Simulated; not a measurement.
## Single-point calculation, with input and output: As

- system: As (I4₁/amd, 2 atoms in the cell)
- method: DFT, PBE, all-electron LAPW

The run did not end well. Figures and captions count atoms from 1; the log counts them from 0 in places.

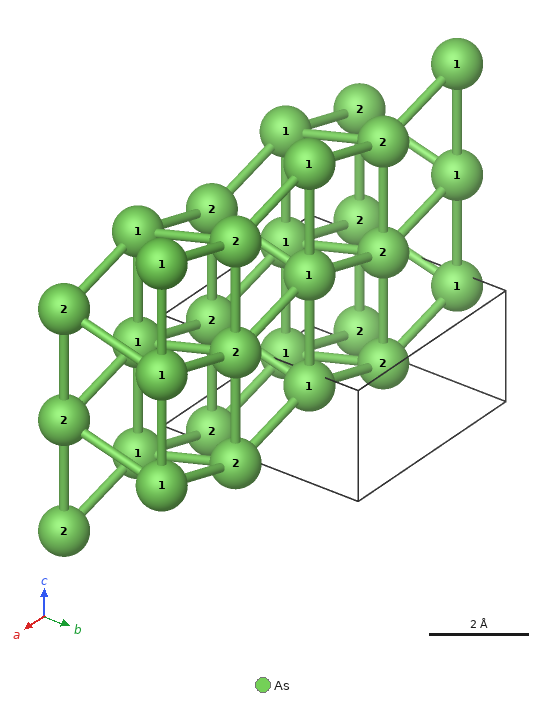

*The structure (ball-and-stick view of the cell 2 times as large as that of the calculation, set on its symmetry axes, repeated 2 × 1 × 3, seen at an oblique angle; atoms are numbered from 1 in the order of the input).*

### Input
```yaml
crystal:
  lattice:
    - [-2.487791749, 2.487791749, 1.3116667068]
    - [2.487791749, -2.487791749, 1.3116667068]
    - [2.487791749, 2.487791749, -1.3116667068]
  atoms:
    - { symbol: As, position: [-0.375, -0.125, -0.25] }
    - { symbol: As, position: [0.375, 0.125, 0.25] }
kpoints:
  mp_grid: { grid: [17, 17, 17] }
scf:
  occupations: { method: fermi_dirac, width: 0.1 }
  mixing: { algorithm: anderson, beta: 1.0, ndim: 1, preconditioner: none }
  max_iter: 50
hamiltonian:
  xc: pbe
  pseudopotentials: { kind: all_electron, lapw: { basis_error: 0.001 } }
output:
  forces: true
  stress: true
  eigenvalues: true
  populations: true
```

Run on 1 thread of Arm Neoverse V1, 24 GiB of memory available, shared host.

Run as:
```bash
dft run input.yaml --threads 1 --pin off --max-ram 2048MiB --backend cpu --events-out ev --progress --plain --runs-dir out
```

### Output
```
As: projections on atomic orbitals take those of the free atom 1s2 2s2 2p6 3s2 3p6 3d10 4s2 4p3, of charge +0.00 (hamiltonian.pseudopotentials.projection_atoms)
LAPW: plane waves up to 8.433 Å⁻¹, error target 1.0e-3 eV per atom; small_component_spin mean_spin; As in spheres of 1.286 Å, 23 of its electrons in bands, Dirac shells [] (how accurate: hamiltonian.pseudopotentials.lapw.basis_error, Limitations)
Engine: dft, aarch64-unknown-linux-gnu
Pseudopotentials: kind: all_electron
Pseudopotential: As, LAPW, valence charge 23, lapw/all_electron/scalar/gaussian/As, Koelling and Harmon's equation, gaussian nucleus
Functional definition: PBE
  parameter kappa = 0.804
  parameter beta = 0.06672455060314922
  exchange = pbe_x(kappa = kappa, mu = beta*pi^2/3)
  correlation = pbe_c(beta = beta)
Crystal: 2 atoms, lattice volume = 32.472 Å³
Basis set: ecut = 270.9754964203204 eV, 327 PW (Γ), FFT grids on a1+a2, a2, a3, exchange–correlation at level 2
Bands: 28, of which v1, the nominal top of the filled ones, is band 23 counted from 1 (22 counted from 0)
Symmetry: 16 space group operations
Space group: I41/amd (ITA 141), of the structure as read, at distance tolerance 3.2e-5 Å
k-points: 405 of 4913
Non-local potential: As, projectors of the file, none
Initial density: superposition of atomic densities (chi_scale 0.1, normalization cell)
Initial wavefunctions: plane waves of lowest kinetic energy (no species holds an atomic orbital)
Functional: x = pbe(κ = 0.804, μ = 0.2195149727645171), c = pbe(β = 0.06672455060314922)
iter 1 solved again at ethr=1.53e-4 eV; its pass at ethr=1.00e-1 eV (dr2=7.02e-2 eV) is discarded
SCF iter   1: F=—  HF=-123046.817727 eV  |F-HF|=—  |Δ(HF+E_count)|=         —  Δρ=1.74e-2  dr2=7.03e-2  ethr=1.53e-4  ⟨swp⟩=3.0  Hψ=74378  notcnv=0
iter 2 solved again at ethr=1.01e-7 eV; its pass at ethr=1.53e-4 eV (dr2=4.65e-5 eV) is discarded
SCF iter   2: F=—  HF=-123046.817996 eV  |F-HF|=—  |Δ(HF+E_count)|=   2.69e-4  Δρ=4.57e-4  dr2=4.67e-5  ethr=1.01e-7  ⟨swp⟩=2.5  Hψ=57336  notcnv=0
SCF iter   3: F=—  HF=-123046.820797 eV  |F-HF|=—  |Δ(HF+E_count)|=   2.80e-3  Δρ=4.95e-4  dr2=7.00e-5  ethr=1.01e-7  ⟨swp⟩=3.0  Hψ=39964  notcnv=0
SCF iter   4: F=—  HF=-123046.826056 eV  |F-HF|=—  |Δ(HF+E_count)|=   5.26e-3  Δρ=6.53e-4  dr2=1.28e-4  ethr=1.01e-7  ⟨swp⟩=3.0  Hψ=39966  notcnv=0
SCF iter   5: F=—  HF=-123046.835682 eV  |F-HF|=—  |Δ(HF+E_count)|=   9.63e-3  Δρ=8.75e-4  dr2=2.30e-4  ethr=1.01e-7  ⟨swp⟩=3.0  Hψ=39965  notcnv=0
SCF iter   6: F=—  HF=-123046.853571 eV  |F-HF|=—  |Δ(HF+E_count)|=   1.79e-2  Δρ=1.18e-3  dr2=4.21e-4  ethr=1.01e-7  ⟨swp⟩=3.1  Hψ=40015  notcnv=0
SCF iter   7: F=—  HF=-123046.886122 eV  |F-HF|=—  |Δ(HF+E_count)|=   3.26e-2  Δρ=1.61e-3  dr2=7.74e-4  ethr=1.01e-7  ⟨swp⟩=3.5  Hψ=40260  notcnv=0
SCF iter   8: F=—  HF=-123046.947063 eV  |F-HF|=—  |Δ(HF+E_count)|=   6.09e-2  Δρ=2.18e-3  dr2=1.43e-3  ethr=1.01e-7  ⟨swp⟩=3.9  Hψ=41204  notcnv=0
SCF iter   9: F=—  HF=-123047.056846 eV  |F-HF|=—  |Δ(HF+E_count)|=   1.10e-1  Δρ=2.96e-3  dr2=2.62e-3  ethr=1.01e-7  ⟨swp⟩=4.0  Hψ=43763  notcnv=0
SCF iter  10: F=—  HF=-123047.265226 eV  |F-HF|=—  |Δ(HF+E_count)|=   2.08e-1  Δρ=4.02e-3  dr2=4.85e-3  ethr=1.01e-7  ⟨swp⟩=4.0  Hψ=47452  notcnv=0
SCF iter  11: F=—  HF=-123047.633757 eV  |F-HF|=—  |Δ(HF+E_count)|=   3.69e-1  Δρ=5.44e-3  dr2=8.90e-3  ethr=1.01e-7  ⟨swp⟩=4.0  Hψ=50232  notcnv=0
SCF iter  12: F=—  HF=-123048.351376 eV  |F-HF|=—  |Δ(HF+E_count)|=   7.18e-1  Δρ=7.41e-3  dr2=1.65e-2  ethr=1.01e-7  ⟨swp⟩=4.0  Hψ=50465  notcnv=0
SCF iter  13: F=—  HF=-123049.578262 eV  |F-HF|=—  |Δ(HF+E_count)|=    1.23e0  Δρ=1.00e-2  dr2=3.02e-2  ethr=1.01e-7  ⟨swp⟩=4.1  Hψ=50437  notcnv=0
SCF iter  14: F=—  HF=-123052.083056 eV  |F-HF|=—  |Δ(HF+E_count)|=    2.50e0  Δρ=1.37e-2  dr2=5.62e-2  ethr=1.01e-7  ⟨swp⟩=4.3  Hψ=50874  notcnv=0
SCF iter  15: F=—  HF=-123056.108749 eV  |F-HF|=—  |Δ(HF+E_count)|=    4.03e0  Δρ=1.85e-2  dr2=1.03e-1  ethr=1.01e-7  ⟨swp⟩=4.6  Hψ=52818  notcnv=0
SCF iter  16: F=—  HF=-123065.089157 eV  |F-HF|=—  |Δ(HF+E_count)|=    8.98e0  Δρ=2.55e-2  dr2=1.94e-1  ethr=1.01e-7  ⟨swp⟩=4.8  Hψ=54355  notcnv=0
SCF iter  17: F=—  HF=-123077.995888 eV  |F-HF|=—  |Δ(HF+E_count)|=    1.29e1  Δρ=3.47e-2  dr2=3.60e-1  ethr=1.01e-7  ⟨swp⟩=5.0  Hψ=58076  notcnv=0
SCF iter  18: F=—  HF=-123112.082786 eV  |F-HF|=—  |Δ(HF+E_count)|=    3.41e1  Δρ=4.85e-2  dr2=6.98e-1  ethr=1.01e-7  ⟨swp⟩=5.0  Hψ=60663  notcnv=0
SCF iter  19: F=—  HF=-123152.267269 eV  |F-HF|=—  |Δ(HF+E_count)|=    4.02e1  Δρ=6.87e-2  dr2=1.40e0  ethr=1.01e-7  ⟨swp⟩=5.6  Hψ=60520  notcnv=0
SCF iter  20: F=—  HF=-123300.770545 eV  |F-HF|=—  |Δ(HF+E_count)|=    1.49e2  Δρ=9.91e-2  dr2=2.86e0  ethr=1.01e-7  ⟨swp⟩=5.4  Hψ=62087  notcnv=0
SCF iter  21: F=—  HF=-123426.942203 eV  |F-HF|=—  |Δ(HF+E_count)|=    1.26e2  Δρ=1.93e-1  dr2=1.08e1  ethr=1.01e-7  ⟨swp⟩=6.7  Hψ=67442  notcnv=0  defer=6
SCF iter  22: F=—  HF=-124342.697563 eV  |F-HF|=—  |Δ(HF+E_count)|=    9.16e2  Δρ=2.63e-1  dr2=1.92e1  ethr=1.01e-7  ⟨swp⟩=6.9  Hψ=70960  notcnv=0
SCF iter  23: F=—  HF=-124590.297970 eV  |F-HF|=—  |Δ(HF+E_count)|=    2.48e2  Δρ=6.28e-1  dr2=1.19e2  ethr=1.01e-7  ⟨swp⟩=11.2  Hψ=85042  notcnv=0  defer=2
SCF iter  24: F=—  HF=-127507.653903 eV  |F-HF|=—  |Δ(HF+E_count)|=    2.92e3  Δρ=6.51e-1  dr2=1.25e2  ethr=1.01e-7  ⟨swp⟩=9.3  Hψ=78910  notcnv=0
the basis was enlarged: its passes take 13.9 MiB over the memory plan, 1 of 1 planned eigensolver slots
SCF iter  25: F=—  HF=-126302.698219 eV  |F-HF|=—  |Δ(HF+E_count)|=    1.20e3  Δρ=8.36e-1  dr2=2.09e2  ethr=1.01e-7  ⟨swp⟩=15.5  Hψ=122954  notcnv=0  defer=2
SCF iter  26: F=—  HF=-129173.583598 eV  |F-HF|=—  |Δ(HF+E_count)|=    2.87e3  Δρ=8.37e-1  dr2=2.09e2  ethr=1.01e-7  ⟨swp⟩=18.1  Hψ=105719  notcnv=429
the basis was enlarged: its passes take 15.1 MiB over the memory plan, 1 of 1 planned eigensolver slots
SCF iter  27: F=—  HF=-126897.866645 eV  |F-HF|=—  |Δ(HF+E_count)|=    2.28e3  Δρ=8.68e-1  dr2=2.26e2  ethr=1.01e-7  ⟨swp⟩=16.5  Hψ=134428  notcnv=0  defer=8
SCF iter  28: F=—  HF=-129660.955693 eV  |F-HF|=—  |Δ(HF+E_count)|=    2.76e3  Δρ=8.68e-1  dr2=2.27e2  ethr=1.01e-7  ⟨swp⟩=20.0  Hψ=130147  notcnv=1477  reapply=14
SCF iter  29: F=—  HF=-127065.444016 eV  |F-HF|=—  |Δ(HF+E_count)|=    2.60e3  Δρ=8.78e-1  dr2=2.33e2  ethr=1.01e-7  ⟨swp⟩=16.7  Hψ=137319  notcnv=0  defer=3
SCF iter  30: F=—  HF=-129795.682453 eV  |F-HF|=—  |Δ(HF+E_count)|=    2.73e3  Δρ=8.78e-1  dr2=2.33e2  ethr=1.01e-7  ⟨swp⟩=15.1  Hψ=100154  notcnv=1
```

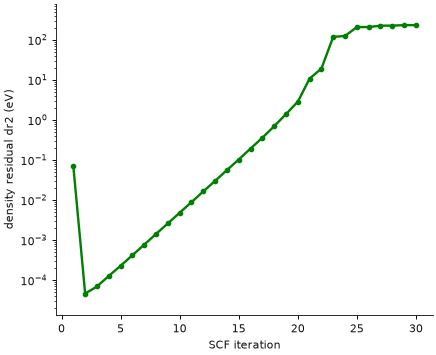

*Convergence of the self-consistent field: density residual dr2 against the SCF iteration.*

The run ended after 30 iterations.

```
the basis was enlarged: its passes take 18.5 MiB over the memory plan, 1 of 1 planned eigensolver slots
Error: SIGTERM received: cancelled by the caller after 30 completed SCF iterations
```

### Outcome

- outcome: stopped at the time limit
- space group (tolerance 0.01 Å): I4₁/amd (141)
- wall time: 6.5 min
- peak memory: 0.92 GiB

### Diagnosis

This input holds a deliberate fault: mixing far too strong (`scf.mixing`). Undamped mixing lets the charge slosh. The run was cut off by its time limit, so the output is incomplete. The program warns: cancelled by the caller after 30 completed SCF iterations.
